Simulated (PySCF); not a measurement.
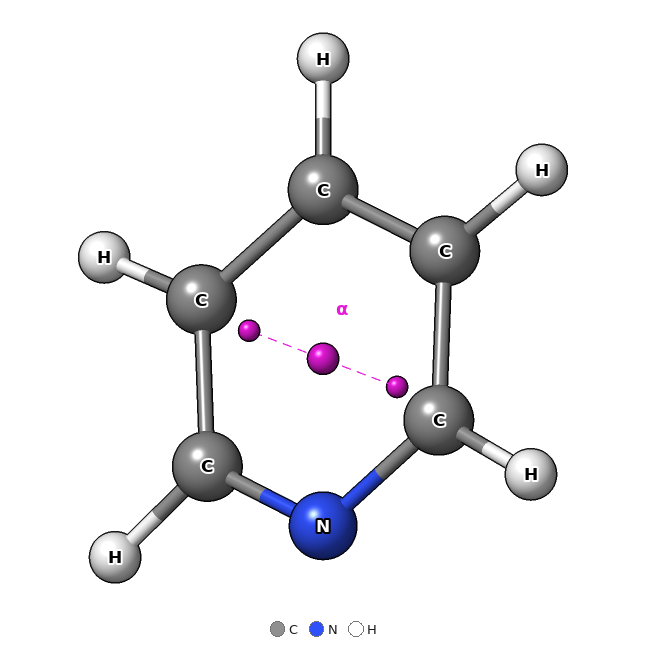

The small points mark where nucleus-independent chemical shifts (NICS) were computed: at the centre of each lettered ring and 1 Å above and below it. Computed geometry: GFN2-xTB optimisation. No frequency run is at hand to confirm it as a minimum. Level of theory: GIAO PBE0/pcSseg-1 NMR shielding, non-relativistic, gas phase (PySCF 2.14.0).

Give NICS(0), NICS(1) and the out-of-plane component NICS(1)zz for each ring (means of the two sides).

```csv
ring,members,NICS(0),NICS(1),NICS(1)zz
α,C5N,−7.3,−11.3,−29.3
```

Values in ppm.

Question. What do the values say about the ring currents?

Answer. Ring α: diatropic, as in an aromatic ring. NICS is one index among several.

Time and hardware: the PBE0/pcSseg-1 NMR shielding run behind this (11 atoms in its input) took 7.5 s of wall time on one thread (processor not recorded).
